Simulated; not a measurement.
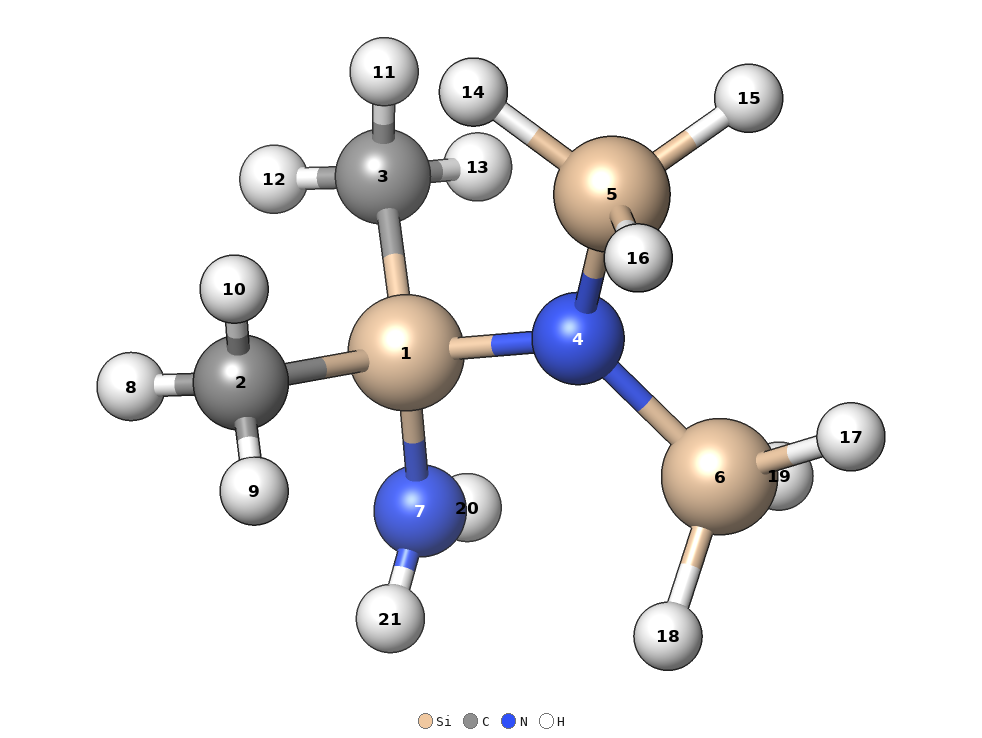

The atoms are numbered. The computed structure is the end point of a PBE0-D4/def2-TZVP optimisation.

**What is the geometry at N7?**

N7 has 3 neighbours (Si1 at 1.72, H20 at 1.00, H21 at 1.00 Å); the arrangement is trigonal planar.

**How are the neighbours of atom 6 arranged?**

Si6 has 4 neighbours (N4 at 1.73, H17 at 1.49, H18 at 1.49, H19 at 1.49 Å); the arrangement is tetrahedral.

**What is the geometry at Si1?**

Si1 has 4 neighbours (C2 at 1.86, C3 at 1.86, N4 at 1.75, N7 at 1.72 Å); the arrangement is tetrahedral.

**Describe the coordination of atom 5.**

Si5 has 4 neighbours (N4 at 1.73, H14 at 1.49, H15 at 1.49, H16 at 1.49 Å); the arrangement is tetrahedral.

**What is the dihedral angle C2–Si1–N4–Si5?**

62° in size, that is gauche.

Time and hardware: the PBE0-D4/def2-TZVP relaxation behind this (21 atoms in its input) took 27 s on one NVIDIA H100 GPU, with 4 threads of AMD EPYC 7R13. The host and GPU were shared with other jobs. The program was a development build.
